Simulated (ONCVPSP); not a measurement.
**As: pseudopotential generation**

Arsenic (As, Z = 33), core [Ne], reference valence 3s2 3p6 3d10 4s2 4p2.5 (an ion of charge +0.5), valence charge 23. Computed at this level: ONCV potential, LDA (Perdew-Wang 92), scalar-relativistic, made with ONCVPSP 4.0.1.

### Input file
```
# ATOM AND REFERENCE CONFIGURATION
# atsym  z   nc   nv     iexc    psfile
  As 33.00    3    5  -001012      upf
#
#   n    l    f
    1    0    2.00
    2    0    2.00
    2    1    6.00
    3    0    2.00
    3    1    6.00
    3    2   10.00
    4    0    2.00
    4    1    2.50
#
# PSEUDOPOTENTIAL AND OPTIMIZATION
# lmax
    2
#
#   l,   rc,      ep,       ncon, nbas, qcut
    0    1.05    0.00    5    9   11.70
    1    1.15    0.00    5    8    9.40
    2    0.95    0.00    4    9   13.00
#
# LOCAL POTENTIAL
# lloc, lpopt,  rc(5),   dvloc0
    4    5    0.80    6.00
#
# VANDERBILT-KLEINMAN-BYLANDER PROJECTORs
# l, nproj, debl
    0    3    1.70
    1    2    3.10
    2    2    1.40
#
# MODEL CORE CHARGE
# icmod, fcfact, rcfact
    3    5.75    1.20
#
# LOG DERIVATIVE ANALYSIS
# epsh1, epsh2, depsh
   -9.00    5.00    0.04
#
# OUTPUT GRID
# rlmax, drl
    6.00    0.01
#
# TEST CONFIGURATIONS
# ncnf
    4
# nvcnf
#   n    l    f
    5
    3    0    2.00
    3    1    6.00
    3    2   10.00
    4    0    2.00
    4    1    3.00
#
    5
    3    0    2.00
    3    1    6.00
    3    2   10.00
    4    0    2.00
    4    1    2.00
#
    5
    3    0    2.00
    3    1    6.00
    3    2   10.00
    4    0    2.00
    4    1    1.00
#
    5
    3    0    2.00
    3    1    6.00
    3    2    9.00
    4    0    2.00
    4    1    4.00
#
```

Command:
```bash
oncvpsp.x < As.dat > As.out
```

### The program's output (extracts)
```
ONCVPSP  (Optimized Norm-Conservinng Vanderbilt PSeudopotential)
scalar-relativistic version 4.0.1

#   n    l    f        energy (Ha)
    1    0    2.00    -4.3009448E+02
    2    0    2.00    -5.4719455E+01
    2    1    6.00    -4.8054616E+01
    3    0    2.00    -7.1347246E+00
    3    1    6.00    -5.0736455E+00
    3    2   10.00    -1.6733113E+00
    4    0    2.00    -6.9690608E-01
    4    1    2.50    -3.4035524E-01

Reference configufation results
  iterations    23
  all-electron total energy (Ha)   -2.25761992D+03

Begin loop to  construct optimized pseudo wave functions
and semi-local pseudopoentials for all angular momenta

   Wellstate for l =  0  n =  5
     eigenvalue =   1.0031
     asymptotic potential =   1.5031
     half-point radius =  2.7099

Calculating optimized projector #   1

 for l=   0

    Fraction of norm inside rc  0.961823
    Optimizing pswf for qcut=  11.72 a_B^-1,  ecut=  68.64 Ha
    Residual kinetic energy error=  4.71D-05 Ha

    Energy error per electron        Cutoff
         Ha          eV             Ha
         0.01000     0.27211       41.57
         0.00100     0.02721       54.82
         0.00010     0.00272       64.73
         0.00001     0.00027      183.06

Calculating optimized projector #   2

 for l=   0

    Fraction of norm inside rc  0.075928
    Optimizing pswf for qcut=  11.72 a_B^-1,  ecut=  68.64 Ha
    Residual kinetic energy error=  3.38D-05 Ha

    Energy error per electron        Cutoff
         Ha          eV             Ha
         0.01000     0.27211       32.20
         0.00100     0.02721       50.97
         0.00010     0.00272       63.29
         0.00001     0.00027      102.25

Calculating optimized projector #   3

 for l=   0

    Fraction of norm inside rc  0.047675
    Optimizing pswf for qcut=  11.72 a_B^-1,  ecut=  68.64 Ha
    Residual kinetic energy error=  2.89D-05 Ha

    Energy error per electron        Cutoff
         Ha          eV             Ha
         0.01000     0.27211       26.53
         0.00100     0.02721       49.92
         0.00010     0.00272       62.89
         0.00001     0.00027       85.97

Calculating optimized projector #   1

 for l=   1

    Fraction of norm inside rc  0.966166
    Optimizing pswf for qcut=   9.40 a_B^-1,  ecut=  44.22 Ha
    Residual kinetic energy error=  5.18D-03 Ha

    Energy error per electron        Cutoff
         Ha          eV             Ha
         0.01000     0.27211       41.37
         0.00100     0.02721      106.53
         0.00010     0.00272      142.56
         0.00001     0.00027      160.31

Calculating optimized projector #   2

 for l=   1

    Fraction of norm inside rc  0.052551
    Optimizing pswf for qcut=   9.40 a_B^-1,  ecut=  44.22 Ha
    Residual kinetic energy error=  1.01D-03 Ha

    Energy error per electron        Cutoff
         Ha          eV             Ha
         0.01000     0.27211       33.59
         0.00100     0.02721       44.26
         0.00010     0.00272       78.00
         0.00001     0.00027      149.02

WARNING wellstate: negative energy specified for n= 4 l=  2
WARNING scattering state with energy  0.25000000
WARNING will be used for the first projector

   Wellstate for l =  2  n =  4
     eigenvalue =   0.2500
     asymptotic potential =   0.7500
     half-point radius =  4.0623

Calculating optimized projector #   1

 for l=   2

    Fraction of norm inside rc  0.817824
    Optimizing pswf for qcut=  13.02 a_B^-1,  ecut=  84.70 Ha
    Residual kinetic energy error=  2.32D-03 Ha

    Energy error per electron        Cutoff
         Ha          eV             Ha
         0.01000     0.27211       75.81
         0.00100     0.02721      136.80
         0.00010     0.00272      338.72
         0.00001     0.00027      446.45

Calculating optimized projector #   2

 for l=   2

    Fraction of norm inside rc  0.029205
    Optimizing pswf for qcut=  13.02 a_B^-1,  ecut=  84.70 Ha
    Residual kinetic energy error=  2.95D-04 Ha

    Energy error per electron        Cutoff
         Ha          eV             Ha
         0.01000     0.27211       62.65
         0.00100     0.02721       77.84
         0.00010     0.00272      105.59
         0.00001     0.00027      227.18

Construct Vanderbilt / Kleinmman-Bylander projectors

B matrix Hermiticity error, ll=   0
   1   2    1.3479E-03
   1   3   -1.2828E-03
   2   3    1.0053E-04

  Orthonormal projector coefficients  2.8612E+01  6.2951E+00 -2.8267E-01

B matrix Hermiticity error, ll=   1
   1   2    6.9572E-04

  Orthonormal projector coefficients -4.3572E+00 -1.7604E+00

B matrix Hermiticity error, ll=   2
   1   2    2.2563E-04

  Orthonormal projector coefficients -1.9743E+01 -7.4879E+00

Model core correction analysis
  based on d2Exc/dn_idn_j

d2excae - all-electron derivatives

   -4.555252D-02   -4.322966D-02   -3.643947D-02   -3.719507D-03
   -2.035344D-03
   -4.322973D-02   -4.218604D-02   -3.580243D-02   -4.249831D-03
   -2.337829D-03
   -3.643966D-02   -3.580255D-02   -3.502496D-02   -6.519038D-03
   -3.652283D-03
   -3.719489D-03   -4.249764D-03   -6.518702D-03   -2.987509D-02
   -2.510444D-02
   -2.035356D-03   -2.337827D-03   -3.652179D-03   -2.510419D-02
   -2.603117D-02

d2excps - pseudofunction derivatives with no core correction

   -5.271277D-02   -4.568363D-02   -4.000183D-02   -4.765914D-03
   -2.433267D-03
   -4.568406D-02   -4.404096D-02   -4.028779D-02   -4.526569D-03
   -2.507939D-03
   -4.000206D-02   -4.028786D-02   -3.806962D-02   -6.584996D-03
   -3.803655D-03
   -4.766109D-03   -4.526510D-03   -6.584662D-03   -2.998987D-02
   -2.513783D-02
   -2.433321D-03   -2.507943D-03   -3.803555D-03   -2.513759D-02
   -2.604504D-02

rms 2nd derivative error    2.403592E-03

rmatch, rhocmatch    0.3021  122.4143

Teter function model core charge with specified parameters

d2excps - pseudofunction derivatives with core correction

   -4.412987D-02   -4.208088D-02   -3.818923D-02   -3.879813D-03
   -2.172607D-03
   -4.208088D-02   -4.210631D-02   -3.916312D-02   -4.165356D-03
   -2.371445D-03
   -3.818926D-02   -3.916317D-02   -3.734448D-02   -6.408266D-03
   -3.726193D-03
   -3.879792D-03   -4.165286D-03   -6.407930D-03   -2.989804D-02
   -2.511156D-02
   -2.172618D-03   -2.371443D-03   -3.726092D-03   -2.511132D-02
   -2.603536D-02

rms 2nd derivative error    1.247437E-03

Pseudoatom total energy -324.549888

Diagnostic tests using Vanderbilt-Kleinman-Bylander pseudopotentials
  1 or more projectors used as specified by nproj input data

   l    rcore       rmatch      e in        delta e   norm test  slope test

   0   1.0546106   1.0866308  -7.1347246   0.0000117   1.0003479   1.0003170
   0   1.0546106   1.0866308  -0.6969061   0.0000234   1.0000814   1.0000563
   0   1.0546106   1.0866308   1.0030939   0.0001749   1.0004321   1.0004321

   1   1.1536175   1.1886438  -5.0736455  -0.0000216   1.0003460   1.0003329
   1   1.1536175   1.1886438  -0.3403552   0.0000145   1.0000620   1.0000559

   2   0.9526348   0.9815589  -1.6733113  -0.0000301   1.0002447   1.0002781
   2   0.9526348   0.9815589   0.2500000  -0.0000019   1.0004476   1.0004476

 Testing for bound ghosts
   n   l    E NL Schr. Eq   E Basis Diag.   E Cutoff

   1   0       -7.134713       -7.134712    404.20
   2   0       -0.696883       -0.581814    404.20

   2   1       -5.073667       -5.073665    228.98
   3   1       -0.340341       -0.185456    228.98

   3   2       -1.673341       -1.671639    488.84

 Testing for highly-localized positive-energy ghosts
       l    <radius>/rc     E Basis Diag.   E Cutoff

Test configuration 0

   n   l     f        eae           eps        diff
   1   0  2.0000 -430.09447570
   2   0  2.0000  -54.71945461
   2   1  6.0000  -48.05461584
   3   0  2.0000   -7.13472456   -7.13471289    1.17D-05
   3   1  6.0000   -5.07364554   -5.07366714   -2.16D-05
   3   2 10.0000   -1.67331129   -1.67334142   -3.01D-05
   4   0  2.0000   -0.69690608   -0.69688272    2.34D-05
   4   1  2.5000   -0.34035524   -0.34034072    1.45D-05

    Total energies and differences
      AE_ref= -2.25761992D+03  AE_tst= -2.25761992D+03  dif=  0.00D+00
      PS_ref= -3.24549888D+02  PS_tst= -3.24549888D+02  dif= -1.27D-11
      PSP excitation error=  1.27D-11

Test configuration 1

   n   l     f        eae           eps        diff
   1   0  2.0000 -429.92225657
   2   0  2.0000  -54.54841014
   2   1  6.0000  -47.88340604
   3   0  2.0000   -6.96402218   -6.96401824    3.94D-06
   3   1  6.0000   -4.90296367   -4.90300381   -4.01D-05
   3   2 10.0000   -1.50294942   -1.50296240   -1.30D-05
   4   0  2.0000   -0.54020248   -0.54018268    1.98D-05
   4   1  3.0000   -0.19630392   -0.19629327    1.07D-05

    Total energies and differences
      AE_ref= -2.25761992D+03  AE_tst= -2.25775346D+03  dif= -1.34D-01
      PS_ref= -3.24549888D+02  PS_tst= -3.24683444D+02  dif= -1.34D-01
      PSP excitation error=  1.42D-05

Test configuration 2

   n   l     f        eae           eps        diff
   1   0  2.0000 -430.28677626
   2   0  2.0000  -54.90982034
   2   1  6.0000  -48.24524438
   3   0  2.0000   -7.32444991   -7.32445976   -9.86D-06
   3   1  6.0000   -5.26332498   -5.26333003   -5.06D-06
   3   2 10.0000   -1.86246290   -1.86252290   -6.00D-05
   4   0  2.0000   -0.86744625   -0.86742013    2.61D-05
   4   1  2.0000   -0.49755423   -0.49753485    1.94D-05

    Total energies and differences
      AE_ref= -2.25761992D+03  AE_tst= -2.25741097D+03  dif=  2.09D-01
      PS_ref= -3.24549888D+02  PS_tst= -3.24340917D+02  dif=  2.09D-01
      PSP excitation error= -2.30D-05

Test configuration 3

   n   l     f        eae           eps        diff
   1   0  2.0000 -430.72294408
   2   0  2.0000  -55.33952573
   2   1  6.0000  -48.67580423
   3   0  2.0000   -7.75176822   -7.75193936   -1.71D-04
   3   1  6.0000   -5.69045380   -5.69043850    1.53D-05
   3   2 10.0000   -2.28783193   -2.28799269   -1.61D-04
   4   0  2.0000   -1.24119724   -1.24116965    2.76D-05
   4   1  1.0000   -0.84349485   -0.84346123    3.36D-05

    Total energies and differences
      AE_ref= -2.25761992D+03  AE_tst= -2.25674370D+03  dif=  8.76D-01
      PS_ref= -3.24549888D+02  PS_tst= -3.23673577D+02  dif=  8.76D-01
      PSP excitation error= -9.60D-05

Test configuration 4

   n   l     f        eae           eps        diff
   1   0  2.0000 -430.39502691
   2   0  2.0000  -55.07139272
   2   1  6.0000  -48.40190675
   3   0  2.0000   -7.38210432   -7.38282685   -7.23D-04
   3   1  6.0000   -5.31265882   -5.30866817    3.99D-03
   3   2  9.0000   -1.89595053   -1.88414182    1.18D-02
   4   0  2.0000   -0.62242198   -0.62270260   -2.81D-04
   4   1  4.0000   -0.24257931   -0.24256383    1.55D-05

    Total energies and differences
      AE_ref= -2.25761992D+03  AE_tst= -2.25627558D+03  dif=  1.34D+00
      PS_ref= -3.24549888D+02  PS_tst= -3.23210499D+02  dif=  1.34D+00
      PSP excitation error=  4.95D-03
```

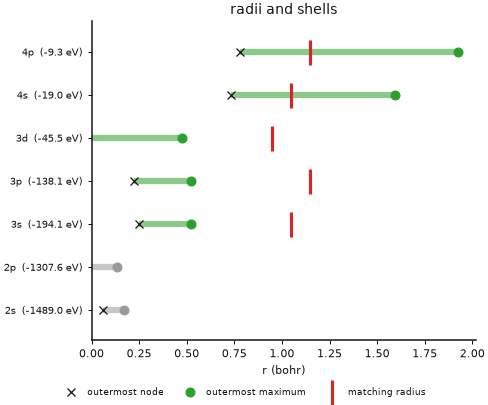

Figure 1. Outer shells of the all-electron reference atom: each bar runs from the outermost node (or the nucleus) to the outermost maximum of u(r); the tick is the radius chosen for the pseudo-wave. Shells without a tick have no pseudo-wave of their own. Levels, nodes and maxima are from ld1.x, scalar-relativistic.

- Radii against the shells: 3s: 1.05 bohr, outside the maximum; 3p: 1.15 bohr, outside the maximum; 3d: 0.95 bohr, outside the maximum; 4s: 1.05 bohr, between node and maximum; 4p: 1.15 bohr, between node and maximum.

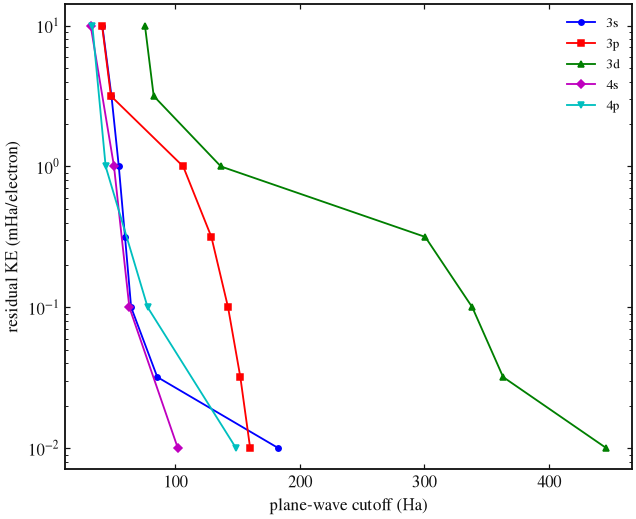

Figure 2. Residual kinetic energy of the pseudo-waves (the first of each channel, and further valence shells) beyond the plane-wave cutoff, as the generator prints it.

- Cutoffs for 1 mHa per electron: 3d: 137 Ha; 3p: 107 Ha; 3s: 55 Ha; 4s: 51 Ha; 4p: 44 Ha.
- Cutoffs for the occupied states: 137 Ha for 1 mHa and 339 Ha for 0.1 mHa per electron. The first is set by 3d.
- Hardest wave at 1 mHa per electron: 3d, with rc = 0.95 bohr and qcut = 13 1/bohr. The optimisation minimises, but can't always remove, the kinetic energy above qcut²/2 = 84.5 Ha, and a larger rc would as a rule soften the wave at some cost in transferability.

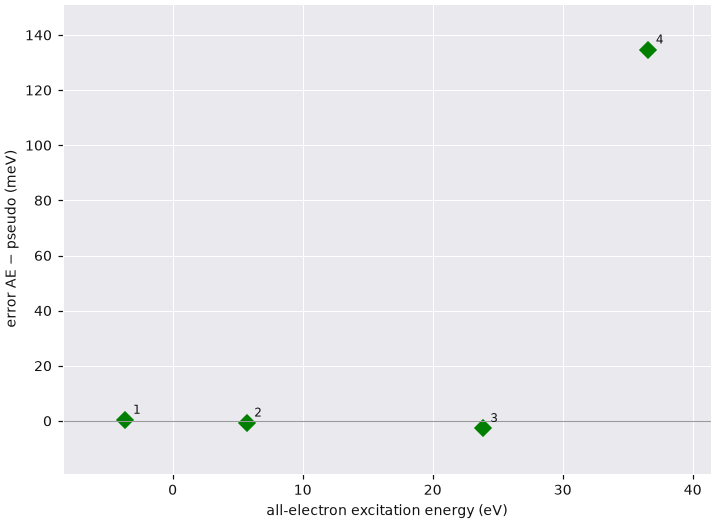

Figure 3. Errors, all-electron minus pseudo, of the energies of valence configurations relative to the unpolarised reference 3s2 3p6 3d10 4s2 4p2.5. Points: 1 = 3s2 3p6 3d10 4s2 4p3; 2 = 3s2 3p6 3d10 4s2 4p2; 3 = 3s2 3p6 3d10 4s2 4p1; 4 = 3s2 3p6 3d9 4s2 4p4.

- Worst configuration: 3s2 3p6 3d9 4s2 4p4 (neutral): the error is +135 meV on an all-electron energy of +36.58 eV relative to the reference, or 0.37 %.
- Errors in meV: 3s2 3p6 3d10 4s2 4p3: +0.4; 3s2 3p6 3d10 4s2 4p2: -0.6; 3s2 3p6 3d10 4s2 4p1: -2.6; 3s2 3p6 3d9 4s2 4p4: +135.
- Configurations within 10 meV and within 50 meV: 3 and 3 of 4.

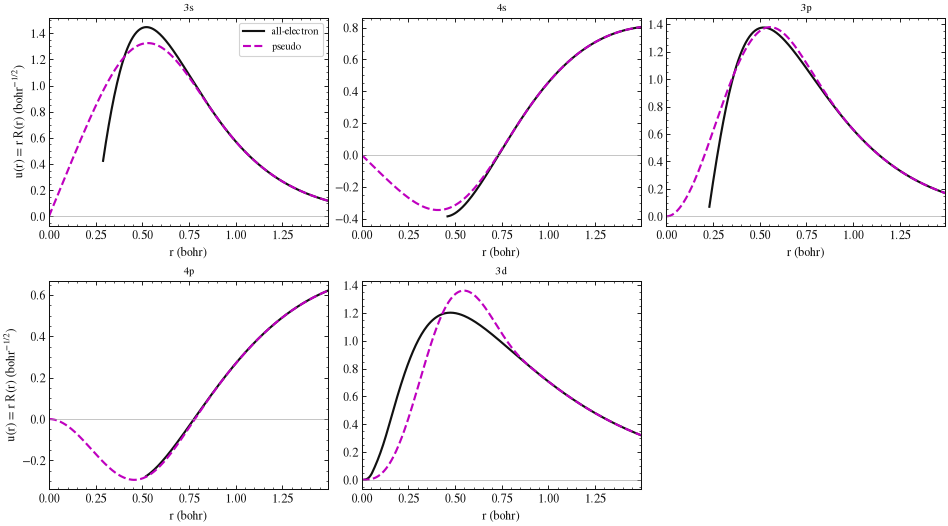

Figure 4. Partial waves u(r) = r R(r), all-electron (solid) and pseudo (dashed). The innermost oscillations of some all-electron curves aren't drawn. Reference configuration 3s2 3p6 3d10 4s2 4p2.5.

- Matching radii: 3s at 1.05 bohr; 4s at 1.05 bohr; 3p at 1.15 bohr; 4p at 1.15 bohr; 3d at 0.95 bohr. The curves merge smoothly, so the plot gives these only roughly.
- Nodes of the pseudo-waves: 3s has no node; 4s has a node at about 0.7 bohr; 3p has no node; 4p has a node at about 0.8 bohr; 3d has no node. A node in 4s and 4p is expected, since a lower shell of the same l is also in the valence and the two must stay orthogonal.
- Cutoffs needed: 137 Ha (loose) and 339 Ha (tight), as the cutoffs at which the residual kinetic energy of the hardest occupied pseudo-wave falls to 1 and 0.1 mHa per electron.

### Summary

- outcome: generated
- cutoffs needed: 137 Ha and 339 Ha (the cutoffs at which the residual kinetic energy of the hardest occupied pseudo-wave falls to 1 and 0.1 mHa per electron)
- ghost test: no bound ghost flagged; no localised positive-energy state flagged
- largest excitation error: +135 meV (all-electron minus pseudo) for 3s2 3p6 3d9 4s2 4p4, out of 4 test configurations
- rms error of d²Exc/dni dnj: 2.40 mHa without and 1.25 mHa with the model core
- range over which the phases arctan(r R′/R) at the test radius agree within 0.05 rad (a looser test near the poles than one of phase shifts): s: over the whole range computed; p: over the whole range computed; d: over the whole range computed; f: not judged, local potential alone
- hardware: 1 CPU thread, shared host
- wall time: 5 s

### Notes

Warnings of the program, in the generation or the tests: wellstate: negative energy specified for n= 4 l= 2.
